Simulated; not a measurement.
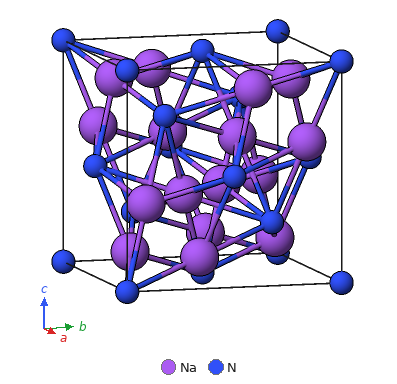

A ball-and-stick rendering, viewed slightly off an axis. The parallelepiped is the conventional unit cell. Cell: a = 7.47 Å, b = 7.47 Å, c = 7.47 Å, α = 90.00°, β = 90.00°, γ = 90.00°.

The structure comes from a structure type filled with these elements by a generator (whether the compound takes this form wasn't checked). Earlier steps of the study may have refined or changed the cell and positions. An electronic-structure calculation with the program was run on it.

> Explain the picture.

It has the composition Na$_{2}$N. Its lattice is face-centred cubic, its space group Fd-3m (No. 227). The structure is of the kind named cubic Laves phase (C15, MgCu₂ type). In the cell are 16 Na, 8 N, which makes 8 formula units. N is linked to twelve Na at about 3.1 Å. The bonds build a three-dimensional framework.

Computational set-up: DFT PBE, scalar-relativistic, plane waves, PAW, plane waves up to 420 eV, k-points about 0.15 Å⁻¹ apart, Gaussian smearing of 0.1 eV, collinear spins.

> Which atoms carry magnetic moments in this run, and how do they order?

The state reached is ferromagnetic. Sizes: N 1.2 μB; net moment 2.1 μB in the run's cell of 6 atoms.

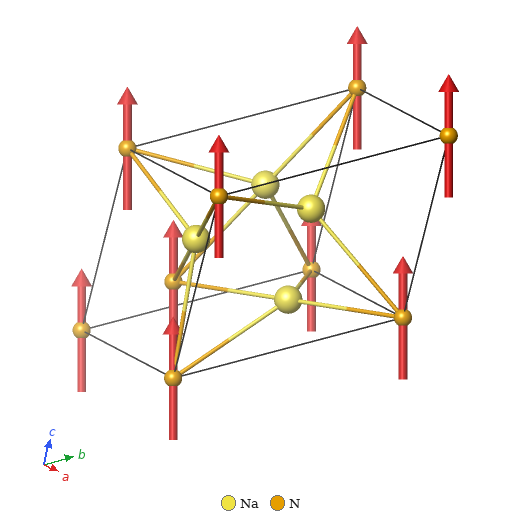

Site moments above 0.25 μB as arrows, small induced ones on non-metal atoms left out (red along the largest or up, blue against, purple across). The run's cell of 6 atoms is drawn, so axes and origin can differ from the first picture.

> Does it come out as a metal, or with a gap?

A metal: bands cross the Fermi level.

> What charge does Bader's analysis assign to each element?

Na +0.65 e; N -1.29 e.

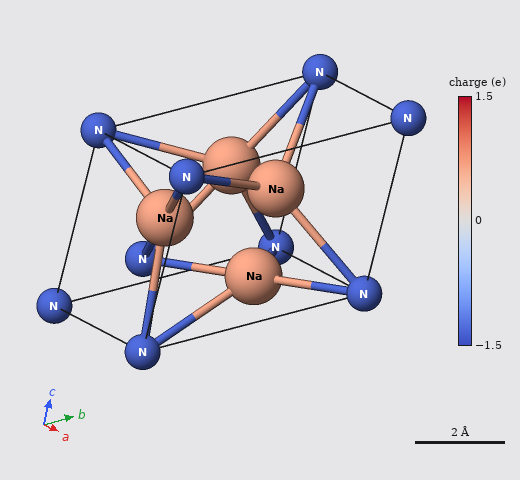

The atoms coloured by those charges. The run's cell of 6 atoms is drawn, so axes and origin can differ from the first picture.

> Has the structure come to rest?

Yes. All forces vanish to within 0.01 eV/Å. The pressure is 0.0 GPa, close to zero.

Run time: the run behind this (6 atoms in its input, 3 SCF iterations) needed 70 s of wall time on one thread of Arm Neoverse V1, with a peak memory of 0.52 GiB. Launch command: `dft run input.yaml --threads 1 --pin off --max-ram 2048MiB --backend cpu --events-out ev --progress --plain --runs-dir out`. The host was shared, and the program was a development build.
